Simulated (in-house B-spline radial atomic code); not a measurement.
System: the americium ion Am⁸⁵⁺, configuration [Ne]. Method: scalar-relativistic (spin-free one-electron X2C) PW91, spin-polarised, spherical fractional occupations, Fermi nucleus, basis-set limit; computed with an in-house B-spline radial code. Radial functions and radii carry no picture-change correction.

Wanted: the radial probability densities P² of 2p and 2s.

2p: outer maximum at 0.0382 bohr, ⟨r⟩ = 0.0495 bohr, 0 nodes, eigenvalue −28.21 keV; 2s: outer maximum at 0.0454 bohr, ⟨r⟩ = 0.0528 bohr, 1 node, eigenvalue −32.20 keV.

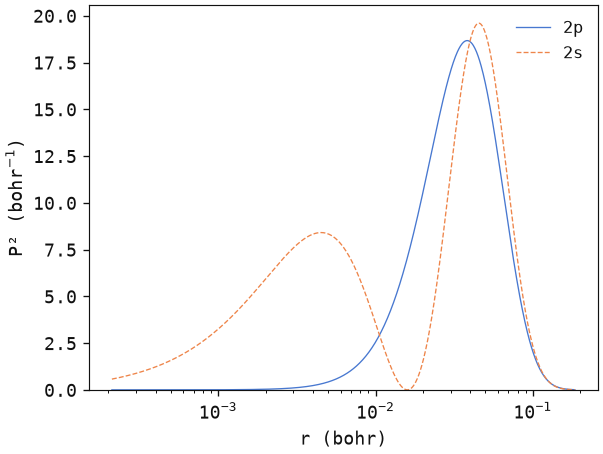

Time and hardware: the calculation behind this needed 0.11 s of wall time on one thread (processor not recorded).
